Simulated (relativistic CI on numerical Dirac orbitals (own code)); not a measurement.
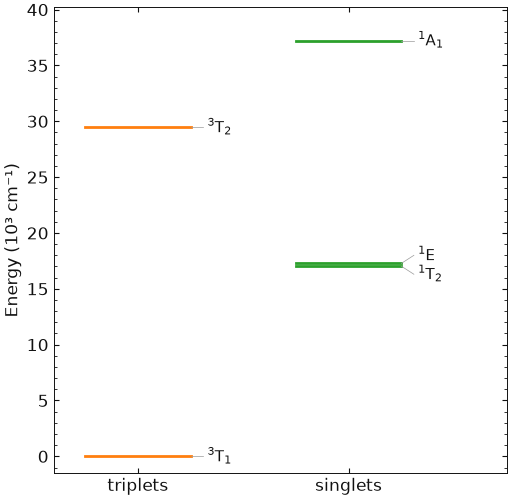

Terms of d² with B = 1,100 and C = 4,940 cm⁻¹ in a field of Oh symmetry with 10Dq = 31,750 cm⁻¹. Parametric ligand-field model of a d shell (Racah B and C, crystal field, no spin-orbit coupling), computed by exact diagonalisation.

**What absorption bands follow from this ladder?**

The ground term is ³T₁, with 0.0 electrons in the e pair. Lowest spin-allowed bands: ³T₂ at 29,500 cm⁻¹. Lowest spin-forbidden terms: ¹T₂ at 17,000 cm⁻¹ and ¹E at 17,300 cm⁻¹.
